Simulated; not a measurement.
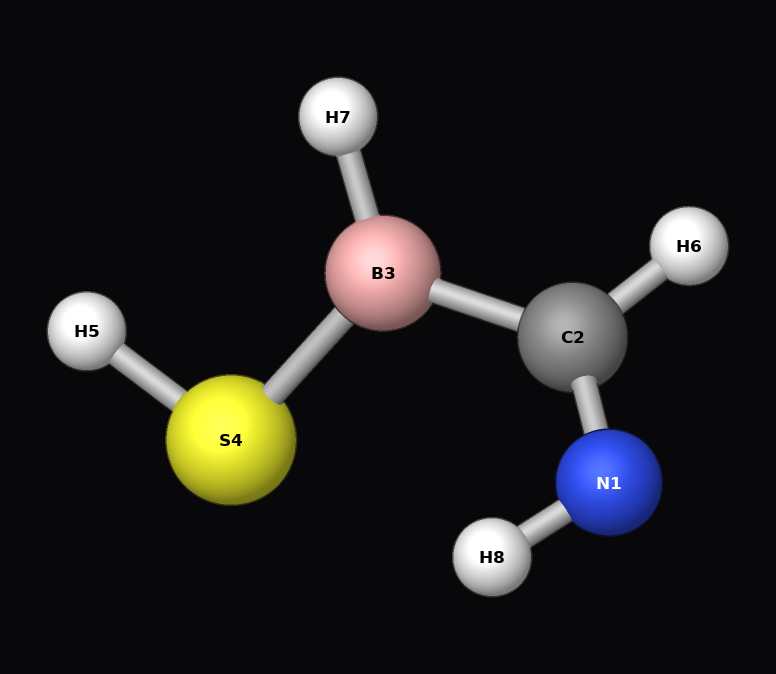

The questions are on Mulliken charges. The computed structure is the end point of a PBE-D4/def2-SVP optimisation. No frequency run is at hand to confirm it as a minimum. Level of theory: RKS PBE-D4/def2-SVP.

**Which atom carries the highest charge (most positive or least negative)?**

H5, H8 (0.10 e).

**And the lowest?**

N1 (−0.12 e).

List the Mulliken charges.

```csv
atom,value (e)
N1,−0.12
C2,−0.03
B3,−0.11
S4,−0.02
H5,0.10
H6,0.05
H7,0.03
H8,0.10
```

Mulliken values depend strongly on the basis set and can even reverse the polarity of a bond.

The run behind this (8 atoms in its input) took 28 s of wall time on 2 threads of Arm Neoverse V1. The host was shared with other jobs. The program was a development build.
